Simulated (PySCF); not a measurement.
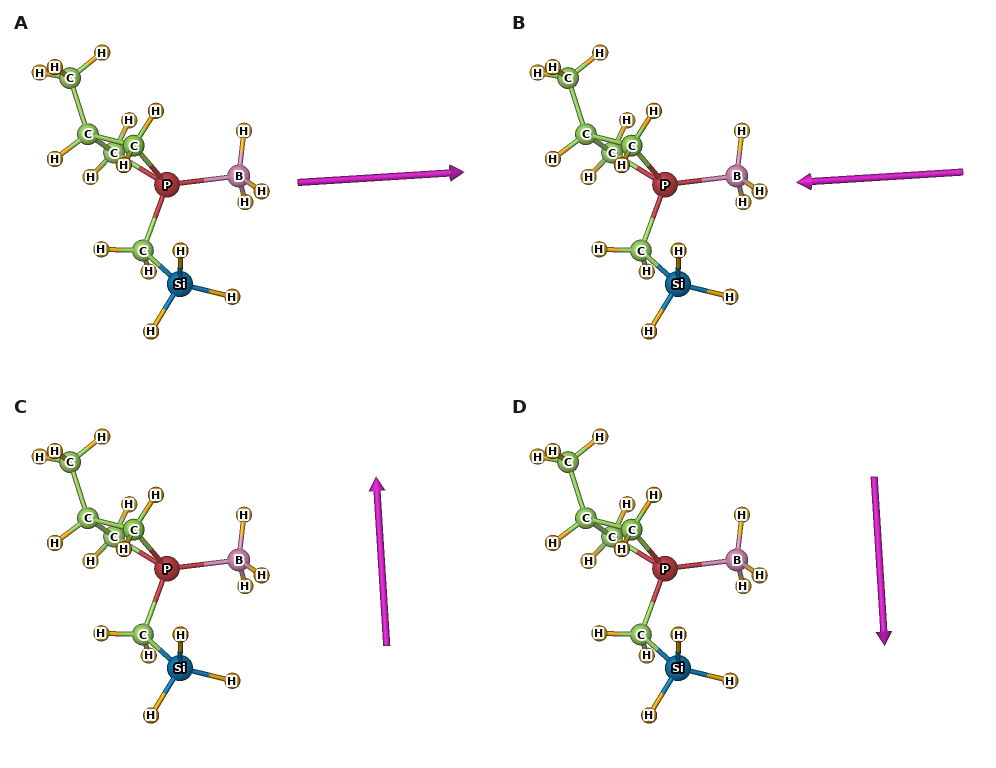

The same molecule four times, each with an arrow. The computed structure is the end point of a GFN2-xTB optimisation. No frequency run is at hand to confirm it as a minimum. Properties computed with PBE0/pcSseg-1, gas phase (PySCF 2.14.0).

### Which arrow points along the dipole moment, from the negative to the positive end?

B. The dipole moment is 5.09 D.

The geometry is semi-empirical. Around B, P, Si such bond lengths and angles can be off by a tenth of an ångström or more and by several degrees, and values that hang on the shape move with them.

Time and hardware: the PBE0/pcSseg-1 NMR shielding run behind this (24 atoms in its input) took 2.2 min of wall time on one thread (processor not recorded).
